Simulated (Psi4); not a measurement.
## Geometry relaxation of GeH₂Cl₂O (part 1 of 3)

System: GeH₂Cl₂O, SMILES [OH][GeH]([Cl])[Cl].
Method: PBE0/def2-TZVP, RKS, dispersion D4 (Psi4 1.11).

The geometry comes from this level: PBE0-D4/def2-TZVP.

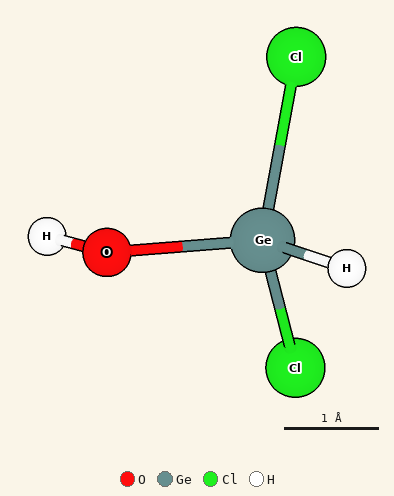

Fig. 1: The input geometry (ball-and-stick view, seen at a tilt). Sticks mark near contacts.

Input file (input.in)
```
memory 1.6 GB

molecule mol {
  0 1
  O
  Ge 1 R2
  Cl 2 R3 1 A3
  Cl 2 R4 1 A4 3 D4
  H 1 R5 2 A5 3 D5
  H 2 R6 1 A6 5 D6

  R2 = 1.751688
  R3 = 2.137086
  A3 = 109.71372
  R4 = 2.137178
  A4 = 109.67576
  D4 = -117.00972
  R5 = 0.961356
  A5 = 113.55356
  D5 = 58.88675
  R6 = 1.521474
  A6 = 108.1723
  D6 = -179.63229
  units angstrom
}

set basis def2-TZVP
set geom_maxiter 60

result, w = optimize('pbe0-d4', return_wfn=True)
print_variables()
```

Hardware: 1 thread of Intel Xeon @ 2.50GHz (Skylake/Cascade Lake), 160 GiB of memory available, shared host.

Run as:
```bash
psi4 -n 1 input.in input.out
```

Log
```
Psi4 1.11 release

gradient() will perform analytic gradient computation.

   => Loading Basis Set <=

    Name: DEF2-TZVP
    Role: ORBITAL
    Keyword: BASIS

   => PBE0-D4(BJ,EEQ)ATM: Empirical Dispersion <=

        a1 =       0.400856
        a2 =       5.029288
       alp =      16.000000
        s6 =       1.000000
        s8 =       1.200655
        s9 =       1.000000
        ga =       3.000000
        gc =       2.000000
        wf =       6.000000

         ---------------------------------------------------------
                                   SCF
                              RKS Reference
                        1 Threads,   1525 MiB Core
         ---------------------------------------------------------

  ==> Geometry <==

    Molecular point group: c1
    Full point group: C1

    Geometry (in Angstrom), charge = 0, multiplicity = 1:

       Center              X                  Y                   Z               Mass
    ------------   -----------------  -----------------  -----------------  -----------------
         O            0.384344618554     0.235319770069    -1.879438807466    15.994914619570
         GE           0.384344618554     0.235319770069    -0.127750807466    73.921177761000
         CL           0.384344618554    -1.776511186216     0.593132522017    34.968852682000
         CL          -1.408557215190     1.149232039064     0.591830447723    34.968852682000
         H           -0.370146142784    -0.220056162172    -2.263602587807     1.007825032230
         H            1.617161387194     0.990227449722     0.346759827652     1.007825032230

  Running in c1 symmetry.

  Rotational constants: A =      0.12502  B =      0.07407  C =      0.05285 [cm^-1]
  Rotational constants: A =   3748.14986  B =   2220.69384  C =   1584.27469 [MHz]
  Nuclear repulsion =  472.385987133033098

  Charge       = 0
  Multiplicity = 1
  Electrons    = 76
  Nalpha       = 38
  Nbeta        = 38

  ==> Algorithm <==

  SCF Algorithm Type is DF.
  DIIS enabled.
  MOM disabled.
  Fractional occupation disabled.
  Guess Type is SAD.
  Energy threshold   = 1.00e-08
  Density threshold  = 1.00e-08
  Integral threshold = 1.00e-12

  ==> Primary Basis <==

  Basis Set: DEF2-TZVP
    Blend: DEF2-TZVP
    Number of shells: 61
    Number of basis functions: 165
    Number of Cartesian functions: 187
    Spherical Harmonics?: true
    Max angular momentum: 3

  ==> DFT Potential <==

   => LibXC <=

    Version 7.1.2

   => Composite Functional: PBE0-D4BJEEQATM <=

    PBE0-d4bjeeqatm Hyb-GGA Exchange-Correlation Functional

    Deriv               =              1
    GGA                 =           TRUE
    Meta                =          FALSE

    Exchange Hybrid     =           TRUE
    MP2 Hybrid          =          FALSE

   => Exchange Functionals <=

    0.7500   Perdew, Burke & Ernzerhof

   => Exact (HF) Exchange <=

    0.2500               HF

   => Correlation Functionals <=

    1.0000   Perdew, Burke & Ernzerhof

   => LibXC Density Thresholds  <==

    XC_HYB_GGA_XC_PBEH:  1.00E-15

   => Molecular Quadrature <=

    Radial Scheme          =       TREUTLER
    Pruning Scheme         =           NONE
    Nuclear Scheme         =       TREUTLER

    Blocking Scheme        =         OCTREE
    BS radius alpha        =              1
    Pruning alpha          =              1
    Radial Points          =             75
    Spherical Points       =            302
    Total Points           =         127990
    Total Blocks           =           1027
    Max Points             =            256
    Max Functions          =            155
    Weights Tolerance      =       1.00E-15

   => Loading Basis Set <=

    Name: (DEF2-TZVP AUX)
    Role: JKFIT
    Keyword: DF_BASIS_SCF

  ==> Integral Setup <==

  DFHelper Memory: AOs need 0.132 GiB; user supplied 0.694 GiB.
  SCF_SUBTYPE=INCORE selected. In-core MEM_DF algorithm will be used.
  Using in-core AOs.

  ==> MemDFJK: Density-Fitted J/K Matrices <==

    J tasked:                   Yes
    K tasked:                   Yes
    wK tasked:                   No
    Memory [MiB]:               710
    Algorithm:                 Core
    Schwarz Cutoff:           1E-12
    Mask sparsity (%):       5.0248
    Fitting Condition:        1E-10

   => Auxiliary Basis Set <=

  Basis Set: (DEF2-TZVP AUX)
    Blend: DEF2-UNIVERSAL-JKFIT
    Number of shells: 173
    Number of basis functions: 635
    Number of Cartesian functions: 814
    Spherical Harmonics?: true
    Max angular momentum: 5

  Cached 100.0% of DFT collocation blocks in 0.424 [GiB].

  Minimum eigenvalue in the overlap matrix is 3.5032653543E-03.
  Reciprocal condition number of the overlap matrix is 6.6778772595E-04.
    Using symmetric orthogonalization.

  ==> Pre-Iterations <==

  SCF Guess: Superposition of Atomic Densities via on-the-fly atomic UHF (no occupation information).

   -------------------------
    Irrep   Nso     Nmo
   -------------------------
     A        165     165
   -------------------------
    Total     165     165
   -------------------------

  ==> Iterations <==

                           Total Energy        Delta E     RMS |[F,P]|

   @DF-RKS iter SAD: -3070.02267083031984   -3.07002e+03   0.00000e+00
   @DF-RKS iter   1: -3071.83533115357613   -1.81266e+00   1.85328e-02 DIIS/ADIIS
   @DF-RKS iter   2: -3068.76741504724578    3.06792e+00   3.49865e-02 DIIS/ADIIS
   @DF-RKS iter   3: -3073.35017904507777   -4.58276e+00   2.16045e-03 DIIS/ADIIS
   @DF-RKS iter   4: -3073.36744972777478   -1.72707e-02   5.96472e-04 DIIS/ADIIS
   @DF-RKS iter   5: -3073.37012398923252   -2.67426e-03   2.10195e-04 DIIS/ADIIS
   @DF-RKS iter   6: -3073.37052241924584   -3.98430e-04   4.52222e-05 DIIS
   @DF-RKS iter   7: -3073.37054354440170   -2.11252e-05   8.28462e-06 DIIS
   @DF-RKS iter   8: -3073.37054448108574   -9.36684e-07   2.76526e-06 DIIS
   @DF-RKS iter   9: -3073.37054458663169   -1.05546e-07   4.56645e-07 DIIS
   @DF-RKS iter  10: -3073.37054458867078   -2.03909e-09   8.22915e-08 DIIS
   @DF-RKS iter  11: -3073.37054458876037   -8.95852e-11   1.76842e-08 DIIS
   @DF-RKS iter  12: -3073.37054458876719   -6.82121e-12   3.26911e-09 DIIS
  Energy and wave function converged.

  ==> Post-Iterations <==

   Electrons on quadrature grid:
      Ntotal   =   75.9999842564 ; deviation = -1.574e-05

    Orbital Energies [Eh]
    ---------------------

    Doubly Occupied:

       1A   -399.173646     2A   -101.710961     3A   -101.710900
       4A    -49.986537     5A    -44.468228     6A    -44.467602
       7A    -44.466711     8A    -19.235210     9A     -9.537758
      10A     -9.537699    11A     -7.270008    12A     -7.269949
      13A     -7.264360    14A     -7.264300    15A     -7.264262
      16A     -7.264204    17A     -6.358676    18A     -4.515312
      19A     -4.513849    20A     -4.511163    21A     -1.315550
      22A     -1.312977    23A     -1.310002    24A     -1.307715
      25A     -1.307509    26A     -1.043953    27A     -0.866108
      28A     -0.843321    29A     -0.603564    30A     -0.506976
      31A     -0.435869    32A     -0.432254    33A     -0.399947
      34A     -0.366065    35A     -0.357326    36A     -0.347876
      37A     -0.347332    38A     -0.339111

    Virtual:

      39A     -0.028840    40A      0.009916    41A      0.022565
      42A      0.059367    43A      0.077109    44A      0.174077
      45A      0.191862    46A      0.201134    47A      0.207998
      48A      0.212307    49A      0.250247    50A      0.262532
      51A      0.290750    52A      0.322079    53A      0.332846
      54A      0.349962    55A      0.351214    56A      0.359707
      57A      0.370392    58A      0.384931    59A      0.404662
      60A      0.431606    61A      0.461407    62A      0.478867
      63A      0.494639    64A      0.507999    65A      0.545377
      66A      0.546633    67A      0.576362    68A      0.581814
      69A      0.593152    70A      0.628725    71A      0.650411
      72A      0.675136    73A      0.693910    74A      0.836610
      75A      0.885799    76A      0.901121    77A      0.970319
      78A      0.978367    79A      1.033269    80A      1.044815
      81A      1.083834    82A      1.102509    83A      1.124231
      84A      1.136308    85A      1.204311    86A      1.242291
      87A      1.263648    88A      1.365654    89A      1.366588
      90A      1.542309    91A      1.678717    92A      1.734905
      93A      1.761305    94A      1.768801    95A      1.778338
      96A      1.796558    97A      1.820362    98A      1.843702
      99A      1.846117   100A      1.861081   101A      1.900862
     102A      1.919085   103A      1.923623   104A      1.950565
     105A      1.959313   106A      2.079558   107A      2.081511
     108A      2.082702   109A      2.084352   110A      2.089971
     111A      2.111159   112A      2.119256   113A      2.150319
     114A      2.157604   115A      2.179958   116A      2.209462
     117A      2.223904   118A      2.226822   119A      2.241657
     120A      2.246511   121A      2.250374   122A      2.288492
     123A      2.331869   124A      2.381595   125A      2.390696
     126A      2.421045   127A      2.471450   128A      2.523795
     129A      2.617858   130A      2.634972   131A      2.735005
     132A      2.770909   133A      2.811796   134A      2.840672
     135A      2.843684   136A      2.922550   137A      2.947842
     138A      3.018087   139A      3.402328   140A      3.798265
     141A      4.438192   142A      4.748448   143A      4.816521
     144A      5.127611   145A      5.144362   146A      5.214917
     147A      5.235687   148A      5.393160   149A      5.471479
     150A      5.791483   151A      6.188403   152A      6.370270
     153A      6.533263   154A      6.535126   155A      6.922695
     156A      6.993894   157A     10.750238   158A     10.756950
     159A     10.761751   160A     10.768089   161A     11.032190
     162A     11.049036   163A     24.984677   164A     25.110311
     165A     43.652650

    Final Occupation by Irrep:
              A
    DOCC [    38 ]
    NA   [    38 ]
    NB   [    38 ]

  @DF-RKS Final Energy: -3073.37054458876719

   => Energetics <=

    Nuclear Repulsion Energy =            472.3859871330330975
    One-Electron Energy =               -5212.4247894401278245
    Two-Electron Energy =                1775.6673140944189981
    DFT Exchange-Correlation Energy =    -108.9939609474051991
    Empirical Dispersion Energy =          -0.0050954286864824
    VV10 Nonlocal Energy =                  0.0000000000000000
    Total Energy =                      -3073.3705445887676433

Computation Completed

Properties will be evaluated at   0.000000,   0.000000,   0.000000 [a0]

Properties computed using the SCF density matrix

 Multipole Moments:

 ------------------------------------------------------------------------------------
     Multipole            Electronic (a.u.)      Nuclear  (a.u.)        Total (a.u.)
 ------------------------------------------------------------------------------------

 L = 1.  Multiply by 2.5417464519 to convert [e a0] to [Debye]
 Dipole X            :          1.5857262           -1.4944222            0.0913040
 Dipole Y            :          0.9683600           -0.9085490            0.0598110
 Dipole Z            :          1.4879430           -1.6932108           -0.2052679
 Magnitude           :                                                    0.2324837

 ------------------------------------------------------------------------------------

	total time  =         13 seconds =       0.22 minutes

         ------------------------------------------------------------
                                   SCF GRAD
         ------------------------------------------------------------

  ==> Geometry <==

    Molecular point group: c1
    Full point group: C1

    Geometry (in Angstrom), charge = 0, multiplicity = 1:

       Center              X                  Y                   Z               Mass
    ------------   -----------------  -----------------  -----------------  -----------------
         O            0.384344618554     0.235319770069    -1.879438807466    15.994914619570
         GE           0.384344618554     0.235319770069    -0.127750807466    73.921177761000
         CL           0.384344618554    -1.776511186216     0.593132522017    34.968852682000
         CL          -1.408557215190     1.149232039064     0.591830447723    34.968852682000
         H           -0.370146142784    -0.220056162172    -2.263602587807     1.007825032230
         H            1.617161387194     0.990227449722     0.346759827652     1.007825032230

  Nuclear repulsion =  472.385987133033098

  ==> Basis Set <==

  Basis Set: DEF2-TZVP
    Blend: DEF2-TZVP
    Number of shells: 61
    Number of basis functions: 165
    Number of Cartesian functions: 187
    Spherical Harmonics?: true
    Max angular momentum: 3

  ==> DFJKGrad: Density-Fitted SCF Gradients <==

    Gradient:                    1
    J tasked:                  Yes
    K tasked:                  Yes
    wK tasked:                  No
    Integrals threads:           1
    Memory [MiB]:             1144
    Schwarz Cutoff:          1E-12
    Fitting Condition:       1E-10

   => Auxiliary Basis Set <=

  Basis Set: (DEF2-TZVP AUX)
    Blend: DEF2-UNIVERSAL-JKFIT
    Number of shells: 173
    Number of basis functions: 635
    Number of Cartesian functions: 814
    Spherical Harmonics?: true
    Max angular momentum: 5

  ==> DFT Potential <==

   => LibXC <=

    Version 7.1.2

   => Composite Functional: PBE0-D4BJEEQATM <=

    PBE0-d4bjeeqatm Hyb-GGA Exchange-Correlation Functional

    Deriv               =              1
    GGA                 =           TRUE
    Meta                =          FALSE

    Exchange Hybrid     =           TRUE
    MP2 Hybrid          =          FALSE

   => Exchange Functionals <=

    0.7500   Perdew, Burke & Ernzerhof

   => Exact (HF) Exchange <=

    0.2500               HF

   => Correlation Functionals <=

    1.0000   Perdew, Burke & Ernzerhof

   => LibXC Density Thresholds  <==

    XC_HYB_GGA_XC_PBEH:  1.00E-15

   => Molecular Quadrature <=

    Radial Scheme          =       TREUTLER
    Pruning Scheme         =           NONE
    Nuclear Scheme         =       TREUTLER
```

The Psi4 run behind this (6 atoms in its input) took 34 s of wall time on one thread of Intel Xeon Platinum 8259CL (Skylake/Cascade Lake). The machine was shared with other jobs, which can slow a run.
